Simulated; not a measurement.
# The band structure of 1T-MgF₂ monolayer

1T-MgF₂ monolayer, a = 3.096 Å in the plane. The bands below were calculated with the PBE functional (a plane-wave cutoff of 420 eV and 18 × 18 × 1 k-points). Zero is the top of the valence band.

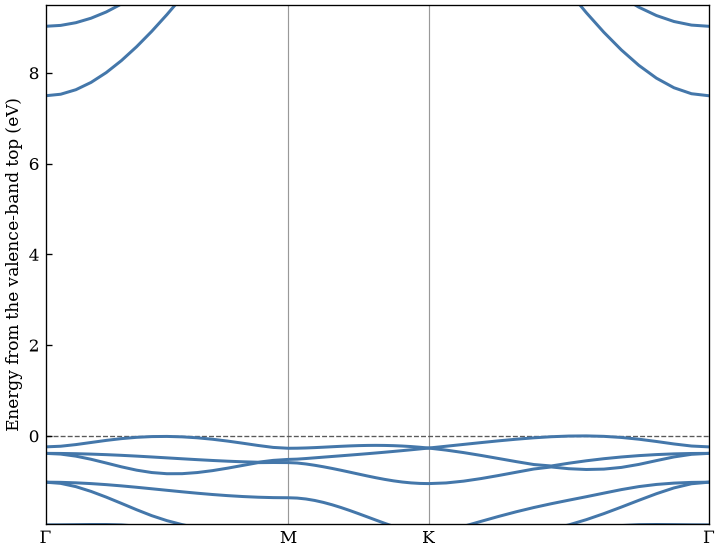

**Where on the path is the highest filled state?** Between Γ and K (about 44 % of the way from Γ). Another maximum, between M and Γ (about 50 % of the way from M), lies only 12 meV lower.

**Where does the lowest empty state lie?** At Γ.

**Is the gap on this path direct, and how large is it?** Indirect, 7.50 eV; the smallest vertical gap is 7.74 eV.

Gaps from PBE tend to fall short of measured ones, often by a third or more.

Cost of the run (SCF, bands and DOS, PBE-D3(BJ), MgF2, 3 atoms, k-mesh 18×18×1, cutoff 420 eV): 10 s of wall time on 2 threads of Arm Neoverse V1, shared host.
